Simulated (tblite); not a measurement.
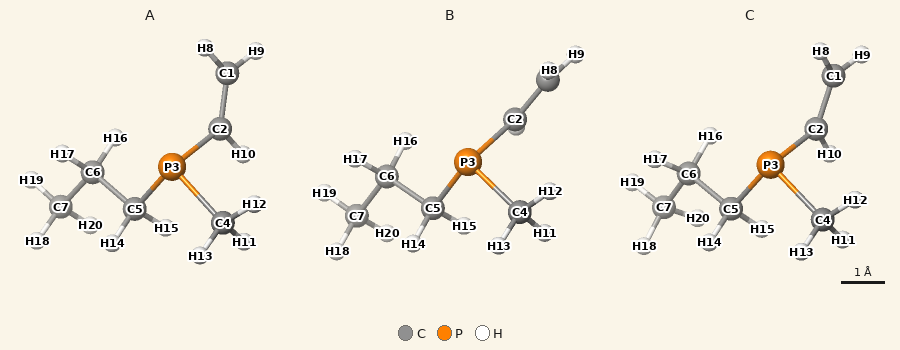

3 geometries from one relaxation of C₆H₁₃P, in shuffled order. Style: ball-and-stick. Shown from a free direction.

Level of theory: tblite 0.8.0, GFN2-xTB geometry optimisation, gas phase. 

Q: Put them in the order of the run, from the start to the converged end.

A: B, C, A. They are steps 0, 90, 137, at +2.54 kcal/mol, +0.53 kcal/mol relative to the last. The largest move after the best rigid fit is that of H8, 1.35 Å. By element the largest moves are H 1.35 Å, C 0.61 Å, P 0.22 Å. Some distances before and after: C2–P3 1.855 → 1.827 Å, P3–C4 1.829 → 1.856 Å, P3–C5 1.845 → 1.865 Å, C2–H10 1.096 → 1.087 Å. Bond angles that change, for instance: P3–C2–H10 120.9° → 116.4°, C2–P3–C5 101.1° → 97.1°, P3–C4–H12 111.8° → 108.8°. Groups turn about C2–P3 by about 50°. Over 137 geometry steps the energy falls by 2.54 kcal/mol. The run took 0.73 s on 1 thread of Arm Neoverse V2, with other jobs on the host.
